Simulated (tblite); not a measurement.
**C3H8Si (charge +1): geometry relaxation**

C3H8Si, charge +1, multiplicity 2, computed with GFN2-xTB geometry optimisation, gas phase (tblite 0.8.0).

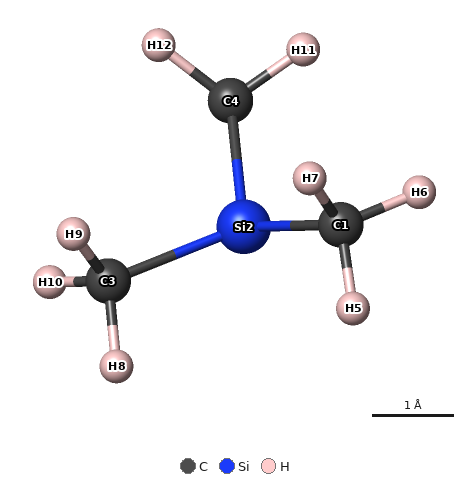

Figure 1. The input geometry (ball-and-stick view, seen at a tilt; atoms are numbered from 1 in the order of the input). Bond lengths as drawn: C–H 1.09 to 1.13 Å and C–Si 1.86 to 1.91 Å.

### Summary

- outcome: converged
- total energy: −318.6174 eV
- hardware: 1 CPU thread, shared host
- peak memory: 0.41 GiB

### Input
```
{"job": {"kind": "relax", "xc": "GFN2-xTB", "basis": "xTB"}, "charge": 1, "multiplicity": 2}
C     -1.332000    -1.122500    -1.424100
Si    -0.405100    -0.162100    -0.128700
C     -1.489100     0.218500     1.360200
C      1.326200    -0.766700     0.389400
H     -2.200500    -0.524600    -1.779800
H     -0.716400    -1.368400    -2.285300
H     -1.752800    -2.050300    -1.020900
H     -2.350700     0.856600     1.052800
H     -1.897100    -0.700900     1.811500
H     -0.961500     0.772800     2.138500
H      1.782300    -1.394000    -0.392700
H      1.496900    -1.292500     1.371100
```

The first line tells a small driver script what to run in tblite; the rest is the geometry in Å.

Run as:
```bash
OMP_NUM_THREADS=1 python <driver script> task.json out
```

### Log
```
step      E/eV     max force
  0    -317.80831    2.790
  1    -318.00111    1.866
  2    -318.17003    1.424
  3    -318.23722    1.191
  4    -318.33927    0.495
  5    -318.36713    0.532
  6    -318.40068    0.501
  7    -318.42926    0.484
  8    -318.45630    0.409
  9    -318.47704    0.440
 10    -318.49814    0.551
 11    -318.51716    0.541
 12    -318.53522    0.395
 13    -318.55332    0.318
 14    -318.57175    0.291
 15    -318.58774    0.284
 16    -318.59776    0.215
 17    -318.60274    0.150
 18    -318.60561    0.123
 19    -318.60854    0.153
 20    -318.61196    0.173
 21    -318.61446    0.106
 22    -318.61535    0.048
 23    -318.61555    0.050
 24    -318.61566    0.033
 25    -318.61581    0.030
 26    -318.61587    0.021
 27    -318.61592    0.023
 28    -318.61596    0.023
 29    -318.61605    0.030
 30    -318.61621    0.040
 31    -318.61645    0.046
 32    -318.61671    0.042
 33    -318.61690    0.032
 34    -318.61703    0.035
 35    -318.61714    0.032
 36    -318.61724    0.029
 37    -318.61730    0.017
 38    -318.61733    0.016
 39    -318.61735    0.013
 40    -318.61738    0.012
 41    -318.61740    0.009
```

### Trajectory as extended XYZ (Å, eV, eV/Å), 9 of the 42 frames kept, from step=0 to step=41
```
12
Properties=species:S:1:pos:R:3:forces:R:3 step=0 energy=-317.80831
C    -1.3320   -1.1225   -1.4241   -0.7130   0.4560  -0.8760
Si   -0.4051   -0.1621   -0.1287    1.1340  -1.5730   2.0060
C    -1.4891    0.2185    1.3602   -0.6480   0.8970  -0.0960
C     1.3262   -0.7667    0.3894   -1.0310  -1.2740  -0.3070
H    -2.2005   -0.5246   -1.7798    0.4090  -0.3500   0.0080
H    -0.7164   -1.3684   -2.2853   -0.0720  -0.0860  -0.1400
H    -1.7528   -2.0503   -1.0209    0.2700   0.2520   0.0310
H    -2.3507    0.8566    1.0528    0.4000  -0.4440   0.3380
H    -1.8971   -0.7009    1.8115    0.2610   0.4110  -0.3350
H    -0.9615    0.7728    2.1385   -0.0540  -0.0940  -0.0160
H     1.7823   -1.3940   -0.3927    0.2650   0.6300   0.2250
H     1.4969   -1.2925    1.3711   -0.2200   1.1750  -0.8390
12
Properties=species:S:1:pos:R:3:forces:R:3 step=5 energy=-318.36713
C    -1.3312   -1.0952   -1.4501   -0.3470  -0.2070  -0.3050
Si   -0.4446   -0.3672    0.0067    0.2100   0.1780  -0.2520
C    -1.5048    0.2751    1.3787   -0.2050  -0.0170   0.1470
C     1.2506   -0.9284    0.3420    0.0380  -0.2990   0.0870
H    -2.1903   -0.5200   -1.8000    0.1170   0.0680   0.0020
H    -0.7240   -1.3685   -2.3093    0.0940   0.1190  -0.0030
H    -1.7257   -2.0197   -1.0357   -0.2260  -0.2920  -0.2160
H    -2.3675    0.8616    1.0674    0.0840   0.1180   0.0120
H    -1.8867   -0.6533    1.7922   -0.3090  -0.0370   0.4320
H    -0.9650    0.7906    2.1643   -0.0020   0.1780   0.0750
H     1.8837   -1.3394   -0.4268    0.2370   0.1120  -0.0010
H     1.5059   -1.1698    1.3624    0.3100   0.0810   0.0230
12
Properties=species:S:1:pos:R:3:forces:R:3 step=10 energy=-318.49814
C    -1.3658   -1.1331   -1.4780    0.1430   0.0800   0.1300
Si   -0.4550   -0.4261    0.0161   -0.3680  -0.3900   0.1260
C    -1.5241    0.2643    1.4133    0.1030  -0.0530  -0.0450
C     1.2419   -1.0435    0.3381    0.1040   0.3130   0.0630
H    -2.1812   -0.4923   -1.8238    0.0830  -0.1280   0.0450
H    -0.7084   -1.3394   -2.3273   -0.1140   0.0130   0.1250
H    -1.7888   -2.0839   -1.1325   -0.0330   0.1570  -0.2900
H    -2.3474    0.8952    1.0754    0.0510  -0.0460  -0.1040
H    -1.9648   -0.6093    1.9044   -0.0030   0.1710   0.0380
H    -0.9824    0.8307    2.1714    0.0750  -0.0600  -0.0680
H     1.9741   -1.2859   -0.4215   -0.1020   0.0080   0.0130
H     1.6021   -1.1111    1.3562    0.0610  -0.0660  -0.0330
12
Properties=species:S:1:pos:R:3:forces:R:3 step=15 energy=-318.58774
C    -1.3755   -1.1578   -1.4772   -0.0830  -0.1130  -0.0950
Si   -0.5167   -0.5984    0.0893    0.2160   0.1080   0.1430
C    -1.5277    0.2423    1.4370   -0.0560   0.0140   0.0490
C     1.2593   -1.0106    0.3595   -0.0830  -0.0040   0.0040
H    -2.1577   -0.4895   -1.8225   -0.0640   0.2660   0.0750
H    -0.7025   -1.3104   -2.3130    0.2460   0.0220  -0.0950
H    -1.8659   -2.1099   -1.3089   -0.0830  -0.2550   0.0810
H    -2.3012    0.8994    1.0327    0.0550  -0.0660  -0.0740
H    -2.0402   -0.5206    2.0236   -0.0360  -0.0110   0.0250
H    -0.9495    0.8396    2.1430    0.1300  -0.0640  -0.1030
H     1.9806   -1.2325   -0.4144   -0.1530   0.0490  -0.1740
H     1.6973   -1.0858    1.3429   -0.0880   0.0540   0.1640
12
Properties=species:S:1:pos:R:3:forces:R:3 step=20 energy=-318.61196
C    -1.3798   -1.1754   -1.4808    0.0220  -0.0080   0.0390
Si   -0.5209   -0.6216    0.1049   -0.0470  -0.0830  -0.1440
C    -1.5274    0.2324    1.4404   -0.0100  -0.0300  -0.0030
C     1.2557   -1.0036    0.3708   -0.0400  -0.0210   0.0150
H    -2.1440   -0.4587   -1.7979    0.1000  -0.0870   0.0530
H    -0.6759   -1.3002   -2.3080   -0.0700   0.0040   0.0910
H    -1.8817   -2.1369   -1.3319    0.0700   0.1360  -0.0420
H    -2.2843    0.8882    1.0111   -0.0090   0.0370  -0.0170
H    -2.0564   -0.5037    2.0452   -0.0030  -0.0190   0.0250
H    -0.9177    0.8274    2.1178    0.0470   0.0180   0.0070
H     1.9424   -1.2103   -0.4402   -0.0420   0.0310   0.0330
H     1.6903   -1.0718    1.3603   -0.0170   0.0220  -0.0560
12
Properties=species:S:1:pos:R:3:forces:R:3 step=26 energy=-318.61587
C    -1.3769   -1.1812   -1.4790    0.0040   0.0000  -0.0010
Si   -0.5331   -0.6474    0.1110   -0.0160   0.0010   0.0010
C    -1.5284    0.2265    1.4426    0.0070  -0.0020  -0.0020
C     1.2449   -1.0106    0.3735    0.0100  -0.0010   0.0040
H    -2.1312   -0.4562   -1.7866   -0.0030  -0.0020  -0.0130
H    -0.6703   -1.2965   -2.3005    0.0100  -0.0040  -0.0010
H    -1.8859   -2.1369   -1.3547    0.0040  -0.0060  -0.0030
H    -2.2747    0.8897    1.0035   -0.0020   0.0050   0.0200
H    -2.0644   -0.4932    2.0621    0.0080   0.0100  -0.0010
H    -0.9026    0.8236    2.1058    0.0030  -0.0080  -0.0010
H     1.9303   -1.1937   -0.4424   -0.0110   0.0020   0.0020
H     1.6926   -1.0582    1.3566   -0.0140   0.0040  -0.0060
12
Properties=species:S:1:pos:R:3:forces:R:3 step=31 energy=-318.61645
C    -1.3742   -1.1836   -1.4846   -0.0160  -0.0130  -0.0100
Si   -0.5432   -0.6489    0.1101    0.0330   0.0060  -0.0200
C    -1.5274    0.2279    1.4452   -0.0020   0.0130   0.0190
C     1.2358   -1.0102    0.3734   -0.0420   0.0160  -0.0110
H    -2.1302   -0.4609   -1.7964    0.0280  -0.0190  -0.0250
H    -0.6585   -1.3006   -2.2991   -0.0260   0.0130   0.0080
H    -1.8818   -2.1406   -1.3616    0.0030  -0.0040  -0.0120
H    -2.2745    0.8988    1.0196    0.0040  -0.0090   0.0020
H    -2.0590   -0.4905    2.0685   -0.0180  -0.0070   0.0140
H    -0.8904    0.8173    2.1037    0.0140   0.0160   0.0210
H     1.9204   -1.1904   -0.4424    0.0120  -0.0100  -0.0190
H     1.6830   -1.0525    1.3554    0.0090  -0.0020   0.0330
12
Properties=species:S:1:pos:R:3:forces:R:3 step=36 energy=-318.61724
C    -1.3737   -1.1890   -1.4926    0.0090   0.0040   0.0030
Si   -0.5526   -0.6417    0.1047   -0.0140  -0.0030   0.0110
C    -1.5245    0.2315    1.4541    0.0100  -0.0040   0.0050
C     1.2256   -1.0039    0.3726    0.0150  -0.0050   0.0010
H    -2.1270   -0.4724   -1.8205   -0.0080   0.0060  -0.0030
H    -0.6499   -1.3039   -2.2992    0.0070  -0.0050  -0.0120
H    -1.8771   -2.1483   -1.3723    0.0030  -0.0010   0.0050
H    -2.2738    0.9085    1.0428    0.0080  -0.0040  -0.0120
H    -2.0547   -0.4881    2.0785    0.0060   0.0010   0.0010
H    -0.8759    0.8139    2.1088   -0.0050   0.0020   0.0110
H     1.9117   -1.1914   -0.4419   -0.0120   0.0010   0.0110
H     1.6720   -1.0494    1.3567   -0.0190   0.0080  -0.0200
12
Properties=species:S:1:pos:R:3:forces:R:3 step=41 energy=-318.61740
C    -1.3723   -1.1898   -1.4954   -0.0020   0.0000  -0.0010
Si   -0.5570   -0.6426    0.1049    0.0000   0.0050  -0.0040
C    -1.5222    0.2320    1.4577   -0.0020  -0.0030   0.0000
C     1.2212   -1.0040    0.3714   -0.0060   0.0030  -0.0010
H    -2.1261   -0.4744   -1.8262    0.0010  -0.0030   0.0010
H    -0.6463   -1.3056   -2.3006   -0.0010   0.0000   0.0040
H    -1.8746   -2.1498   -1.3743    0.0000   0.0030  -0.0020
H    -2.2707    0.9099    1.0460    0.0060  -0.0020   0.0000
H    -2.0526   -0.4871    2.0824    0.0000   0.0030   0.0030
H    -0.8723    0.8134    2.1124   -0.0040  -0.0030  -0.0010
H     1.9075   -1.1910   -0.4418    0.0040  -0.0050  -0.0060
H     1.6655   -1.0451    1.3555    0.0040   0.0030   0.0080
```

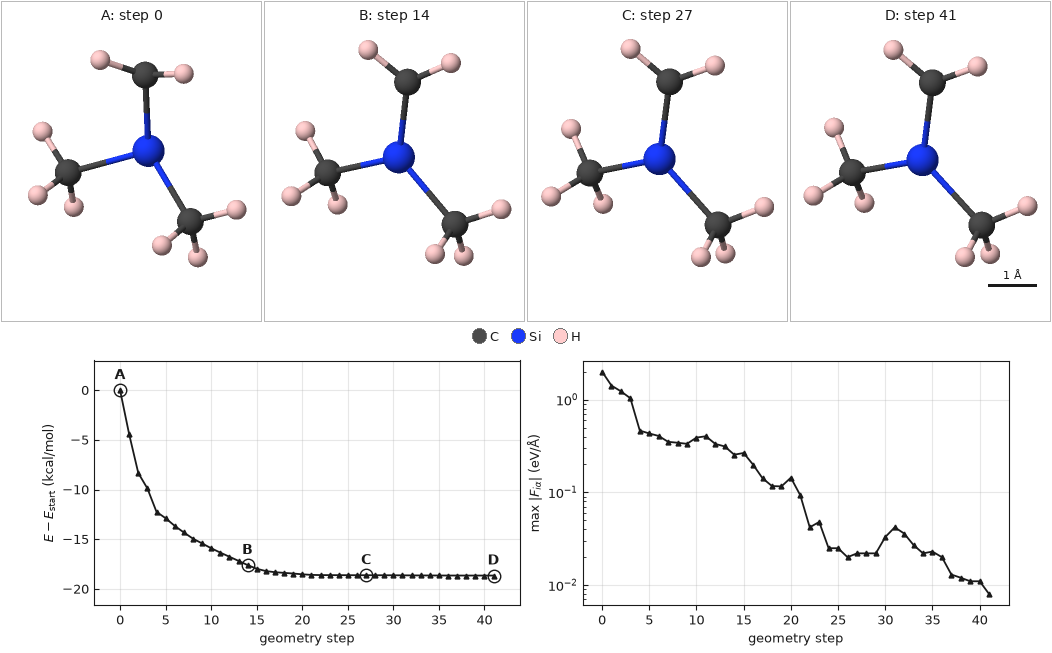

Figure 2. Frames of the relaxation (ball-and-stick view, seen at a tilt) above the curves, on which the letters mark them (steps are counted from 0).

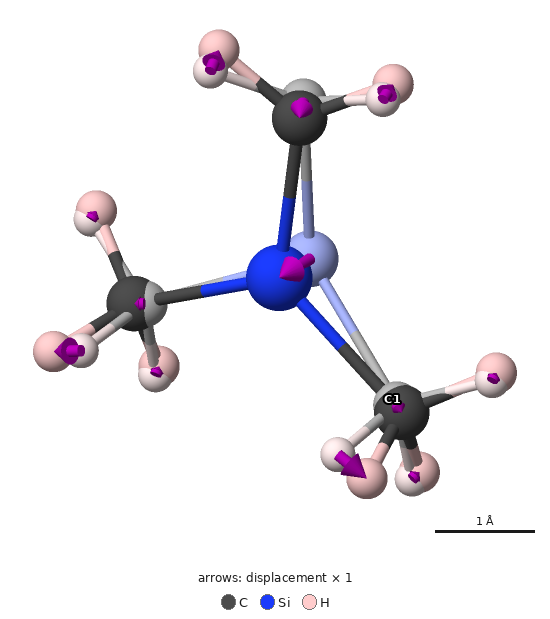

Figure 3. Start (faint) and end (solid) with the displacements as pink arrows, at true length (ball-and-stick view, seen at a tilt). The two geometries are laid on each other by the best rigid fit. Si2 moves most after the best rigid fit: 0.56 Å. Largest moves by element: Si 0.56 Å, H 0.39 Å, C 0.26 Å. Among the contacts that change: Si2–C4 1.906 → 1.834 Å, C4–H12 1.127 → 1.081 Å, C3–H8 1.115 → 1.091 Å, C1–H5 1.113 → 1.091 Å. Among the angles that change: Si2–C4–H11 111.3° → 122.7°, C1–Si2–C3 111.6° → 121.8°, H11–C4–H12 106.9° → 114.7°. After 41 geometry steps the energy has fallen by 18.7 kcal/mol. Largest force component: 2 eV/Å at the start, 0.008 eV/Å at the end. (Atoms are counted from 1 in the order of the input.)

Timing: the GFN2-xTB geometry optimisation behind this (12 atoms in its input) needed 0.18 s of wall time on one thread of Arm Neoverse V1. The machine was shared with other jobs.
